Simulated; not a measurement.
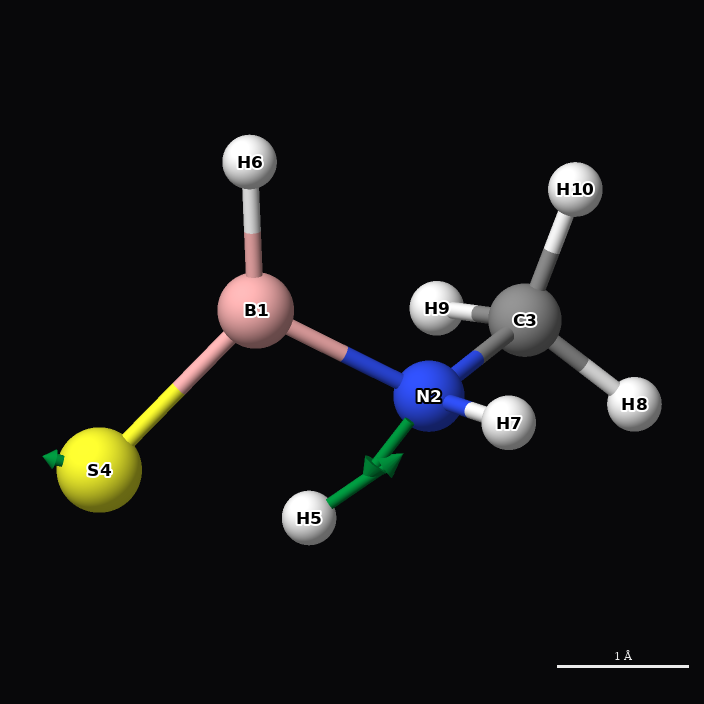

Arrows show the forces on the atoms, 1 Å of arrow for 1 eV/Å; forces under a tenth of the largest aren't drawn. Level of theory: PBE0-D4/def2-SVP.

On which atom is the force largest, and how large is it?

Answer. On H5: 0.70 eV/Å.

List the force components in the frame of the picture (x right, y up, z towards the viewer), in eV/Å.

| atom | Fx | Fy | Fz |
| --- | --- | --- | --- |
| B1 | −0.05 | 0.03 | 0.02 |
| N2 | −0.37 | −0.47 | −0.12 |
| C3 | 0.00 | 0.00 | 0.02 |
| S4 | −0.16 | 0.04 | 0.03 |
| H5 | 0.57 | 0.39 | 0.07 |
| H6 | 0.00 | 0.00 | 0.01 |
| H7 | 0.00 | 0.01 | −0.01 |
| H8 | 0.00 | 0.00 | 0.00 |
| H9 | 0.00 | 0.00 | 0.00 |
| H10 | 0.00 | 0.00 | 0.00 |

The PBE0-D4/def2-SVP run behind this (10 atoms in its input) took 2 min (wall time) on 4 threads of AMD EPYC. The host was shared, and the program was a development build.
